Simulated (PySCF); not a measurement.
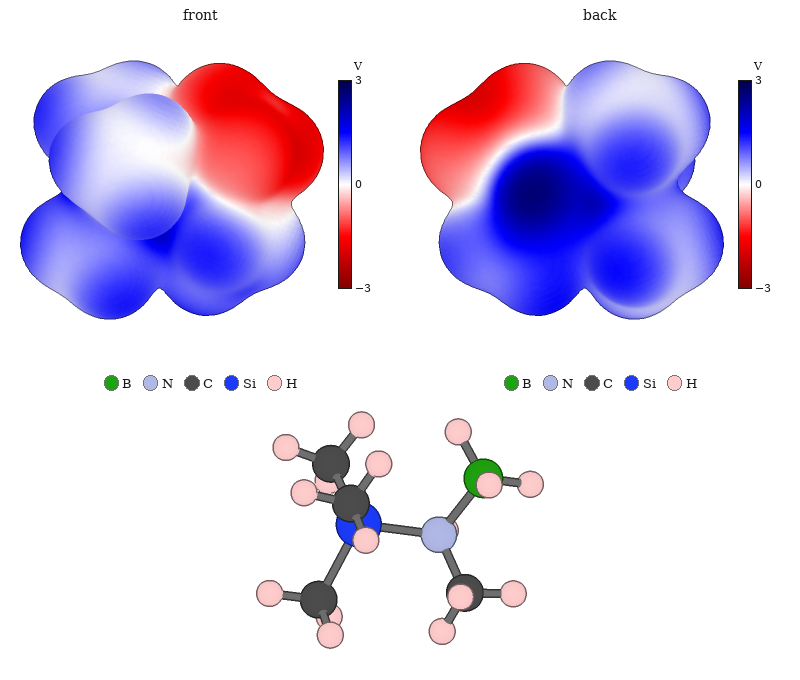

Figure. C₄H₁₆BNSi. The electrostatic potential painted on the density surface at 0.004 e/bohr³, seen from the front and from behind; the colour scale runs from red (negative) to blue (positive). The bare structure is drawn below in the same view.

Geometry: GFN2-xTB.

All numbers below come from PySCF, PBE0/pcSseg-1, SCF density, gas phase, non-relativistic.

The calculation's input:

```
{"job": {"kind": "nmr", "xc": "PBE0", "basis": "pcSseg-1"}, "charge": 0, "multiplicity": 1}
B      1.339476     1.826926    -0.113450
N      0.973506     0.238001    -0.445262
C      2.028716    -0.616507     0.086000
Si    -0.715725    -0.242063    -0.004982
C     -1.830704     0.540441    -1.330575
C     -1.062266     0.334255     1.768422
C     -0.819426    -2.145647    -0.136686
H      0.409046     2.477403    -0.480562
H      1.515984     1.902041     1.061133
H      2.328322     2.062414    -0.741597
H      1.060319     0.248060    -1.455489
H      1.982589    -0.598058     1.171986
H      1.931822    -1.647779    -0.259482
H      2.999828    -0.226047    -0.214339
H     -2.874974     0.485608    -1.041013
H     -1.733548     0.044039    -2.292880
H     -1.581654     1.587267    -1.469589
H     -0.424923    -0.169093     2.490472
H     -2.093603     0.151133     2.055348
H     -0.872171     1.399314     1.851649
H     -0.453814    -2.514776    -1.091271
H     -1.852274    -2.465131    -0.045790
H     -0.259278    -2.644815     0.648035
```

Run with:

```sh
OMP_NUM_THREADS=1 python probes_run.py task.json out
```

**Where is the surface potential most negative and most positive?**

The most negative region (about −1.8 V) lies over H9, the most positive (about +2.6 V) over H11.

**What dipole moment does the calculation give?**

Its dipole moment is 5.10 D.

Time and hardware: the PBE0/pcSseg-1 NMR shielding run behind this (23 atoms in its input) took 79 s of wall time on one thread of Arm Neoverse N1, with a peak memory of 1 GiB. The host was shared with other jobs.
